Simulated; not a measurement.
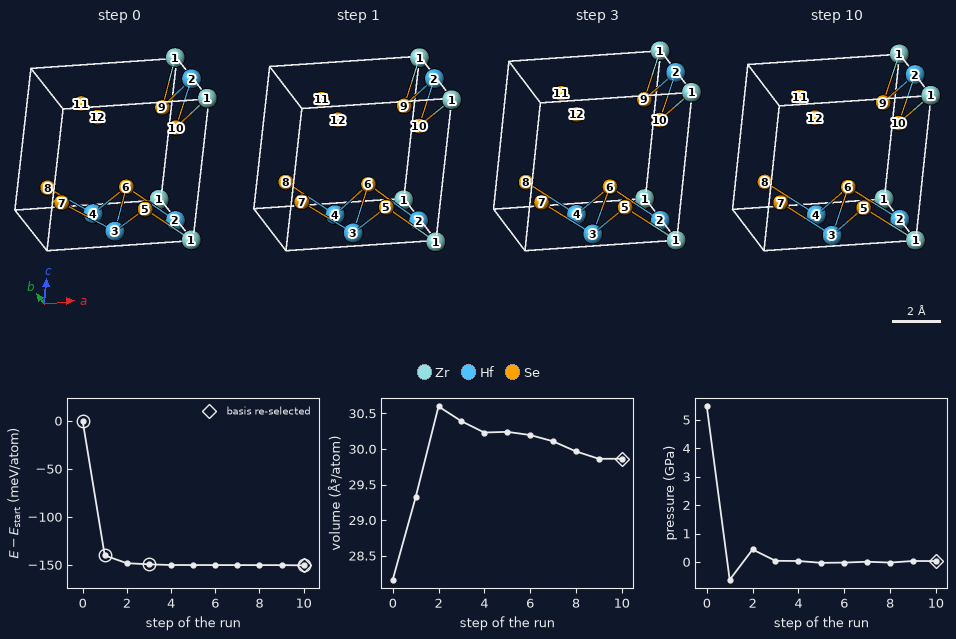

Frames of a relaxation of solid Hf3ZrSe8 (a generated structure, set up in P1) (coarse preliminary run), marked on the history of the run. A ball-and-stick model of the cell of the calculation, seen slightly off an axis.

The calculation used DFT PBE, scalar-relativistic, plane waves, PAW. Settings: plane-wave cutoff 420 eV; k-point mesh 2 × 2 × 2; occupations gaussian; smearing width 0.1 eV; no spin polarisation; cell and atoms relaxed; force threshold 0.025 eV/Å; at most 60 steps.

> What happens along the run?

After 9 accepted moves (10 points after the start) the energy has fallen by 150 meV per atom. The largest force component goes from 4.1 to 0.017 eV/Å. Pressure: 5.47 GPa at the start and 0.03 GPa at the end. The SCF was repeated once at an unchanged geometry on a basis and grid sized afresh for the cell, which shifted the energy by 0.2 meV per atom at most. The largest move relative to the cell is that of Hf3, 0.23 Å along [−2 −1 −3]. By element the largest moves are Hf 0.23 Å, Se 0.21 Å, Zr 0.09 Å. Cell: a 6.281 → 6.536 Å (+4.1 %), b 7.632 → 7.617 Å (−0.2 %), c 8.021 → 8.116 Å (+1.2 %), α 118.4° → 117.5°, β 88.3° → 88.7°, γ 90.4° → 90.0°. Volume +6.0 %. Near-neighbour distances that change, for instance: Hf4–Se8 2.320 → 2.688 Å, Zr1–Hf3 3.493 → 3.740 Å, Zr1–Se5 2.459 → 2.706 Å, Zr1–Se10 2.872 → 2.654 Å. Among the angles between lasting bonds that change: Se6–Hf3–Se11 167.9° → 179.3°, Zr1–Se10–Hf3 78.0° → 89.0°, Se5–Hf3–Se6 99.6° → 90.0°. The space group stays P1 (No. 1). Cost: 2.7 min on 4 threads of Intel(R) Xeon(R) Processor @ 2.50GHz (Skylake/Cascade Lake), with other jobs on the host, peak memory 1.4 GiB. From step 0 to 1: Se8 moves most (0.20 Å), volume +4.1 %, energy −140 meV per atom. From step 1 to 3: Se6 moves most (0.16 Å), volume +3.7 %, energy −9.2 meV per atom. From step 3 to 10: Hf atoms move most (0.06 Å), volume −1.7 %, energy −1.1 meV per atom.

Limits of the set-up: layers or molecules are held without a dispersion correction, so their spacing is unreliable.
